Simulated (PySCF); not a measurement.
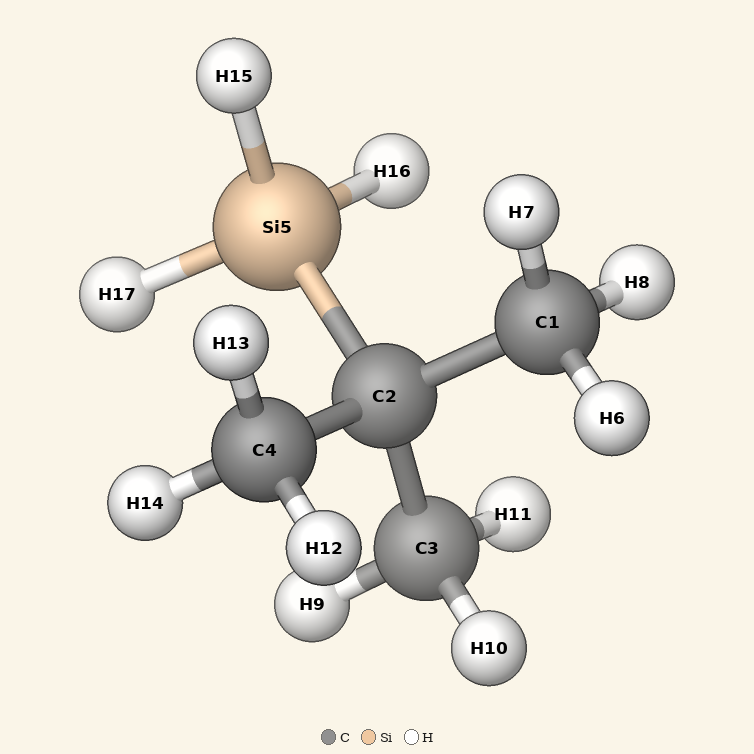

The geometry was computed by an optimisation with PBE0-D3(BJ)/def2-SVP. No frequency run is at hand to confirm it as a minimum. Method: TDDFT PBE0/def2-SVPD, vertical, gas phase, core orbitals frozen in the response (PySCF 2.14.0), and the same with a continuum solvent (IEF-PCM, Bondi radii x 1.2, gas-phase geometry).

How do dipole (D), HOMO–LUMO gap (eV), lowest singlet (eV) change in tetrahydrofuran (ε = 7.4), acetone (ε = 20.5)?

```json
{"medium": "gas phase", "dipole (D)": "0.80", "HOMO–LUMO gap (eV)": "8.32", "lowest singlet (eV)": "7.20"}
{"medium": "tetrahydrofuran", "dipole (D)": "1.01", "HOMO–LUMO gap (eV)": "8.32", "lowest singlet (eV)": "7.19"}
{"medium": "acetone", "dipole (D)": "1.05", "HOMO–LUMO gap (eV)": "8.32", "lowest singlet (eV)": "7.19"}
```

Time and hardware: 3 timed runs behind this (TDDFT PBE0/def2-SVPD; inputs of 17 atoms) took 34 s of wall time each, on one thread (processor not recorded).
